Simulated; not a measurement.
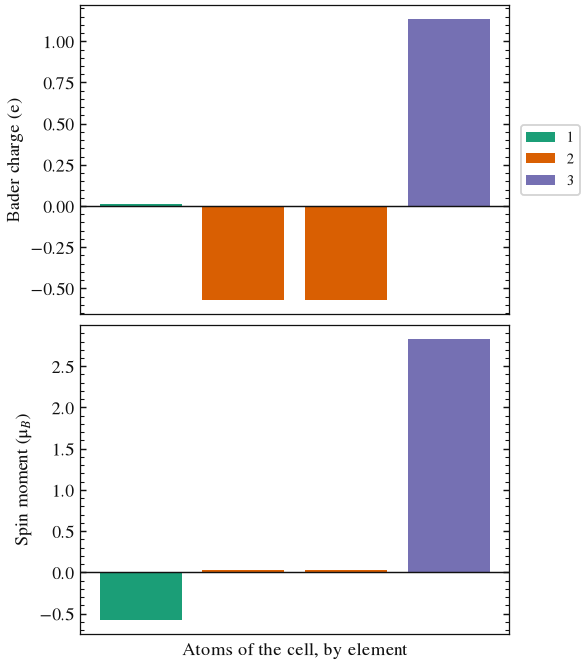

Bader charges of the atoms (positive: electrons lost), with their spin moments below.

Structure: CrHSe2, space group R-3m, 4 atoms in the cell, a structure borrowed from another compound; a = 3.50 Å, b = 3.50 Å, c = 6.64 Å, α = 105.28°, β = 105.28°, γ = 60.00°.

Level of theory: DFT with HSE06, PAW plane waves, spin-polarised, 4×4×2 k mesh, 420 eV cutoff, Gaussian smearing of 0.088 eV.

Q: Which number is which element?

A: 1 is H; 2 is Se; 3 is Cr. The Bader charges are Cr +1.13 e, H +0.01 e and Se −0.57 e.

This magnetic state lies 37 meV an atom above the lowest one found. The structure was built from a prototype or by substitution, so it need not be a known phase. The atoms aren't at rest in this cell (largest force 1.9 eV/Å), so the relaxed material can differ. The cell is at 8 GPa in this functional.

Cost: the run behind this (4 atoms in its input) took 78 s of wall time on 2 threads (processor not recorded). The program was a development build.
